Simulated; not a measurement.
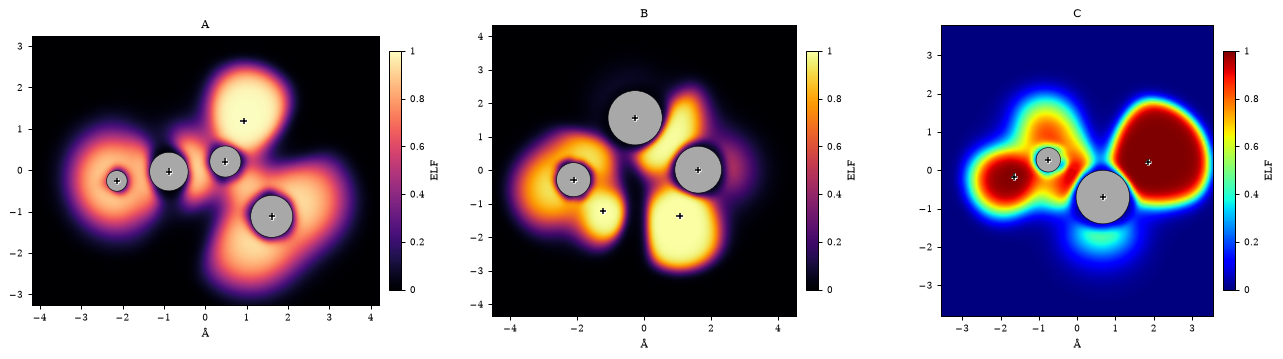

The electron localisation function of 3 systems, each on a plane through atoms (crosses mark nuclei in the plane; grey discs cover the cores).

Method: RKS PBE0-D4/def2-TZVPP.

System 1: CHBClF, the molecular plane. Geometry: PBE0-D4/def2-TZVP.

```xyz
5

F    -0.9155   -1.1132    1.5995
B    -0.3181   -0.5012    0.6496
C     0.3289    0.1632   -0.3807
Cl   -0.3583    1.6106   -1.0501
H     1.2630   -0.1594   -0.8182
```

System 2: H₅NSi···H₂, the plane of atoms H5, Si1 and N7. The product side of a reaction path; geometry: PBE0-D4/def2-TZVP.

```tsv
atom	x (Å)	y (Å)	z (Å)
Si	-0.7445	-0.0709	0.9717
H	2.9235	0.1308	-1.1354
H	-0.0407	-1.2868	1.4540
H	-2.1625	-0.1620	1.4322
H	-0.1556	1.1491	1.5809
H	2.1798	0.1149	-1.0499
N	-0.5155	0.0294	-0.7326
H	-0.7777	0.8736	-1.2166
H	-0.7070	-0.7781	-1.3043
```

System 3: AlClF₂H₄Si, the plane of atoms Al1, Si6 and H7. The product side of a reaction path; geometry: PBE0-D4/def2-TZVP.

```json
{"atom": "Al", "x (Å)": "-0.2455", "y (Å)": "-1.2485", "z (Å)": "0.2493"}
{"atom": "Cl", "x (Å)": "-1.3065", "y (Å)": "-0.5629", "z (Å)": "-2.0325"}
{"atom": "F", "x (Å)": "0.7049", "y (Å)": "-2.4485", "z (Å)": "-0.3669"}
{"atom": "F", "x (Å)": "-1.6619", "y (Å)": "-1.7124", "z (Å)": "0.9576"}
{"atom": "H", "x (Å)": "-0.8788", "y (Å)": "0.6463", "z (Å)": "-1.9165"}
{"atom": "Si", "x (Å)": "0.7032", "y (Å)": "0.9455", "z (Å)": "0.7325"}
{"atom": "H", "x (Å)": "0.3389", "y (Å)": "1.8593", "z (Å)": "-0.4020"}
{"atom": "H", "x (Å)": "2.1886", "y (Å)": "0.9494", "z (Å)": "0.8123"}
{"atom": "H", "x (Å)": "0.1570", "y (Å)": "1.5719", "z (Å)": "1.9662"}
```

**Which map belongs to which system?**

Panel A is system 1, CHBClF: the plane holds F, B, C, Cl and H. B–F (1.28 Å): the ELF peaks at about 0.85 between the atoms; a polar covalent bond. Panel B is system 3, AlClF₂H₄Si: the plane holds Al, Cl, H and Si. Al–Si (2.44 Å): the ELF peaks at about 1 between the atoms, as expected for a shared electron pair. Panel C is system 2, H₅NSi···H₂: the plane holds Si, H and N. Si–N (1.72 Å): the ELF peaks at about 0.90 between the atoms, as expected for a shared but strongly polarised pair.

Cost: 3 timed runs behind this (PBE0-D4/def2-TZVPP; inputs of 5 to 9 atoms) needed 1.1 to 3 s of wall time each, on 2 to 4 threads of Arm Neoverse N1 or Intel Xeon 6975P-C. Launch command of the longest: `dft run in.yaml --threads 2 --pin off --events-out ev --progress --plain --max-ram 4352MiB`. The hosts were shared, and the program was a development build.
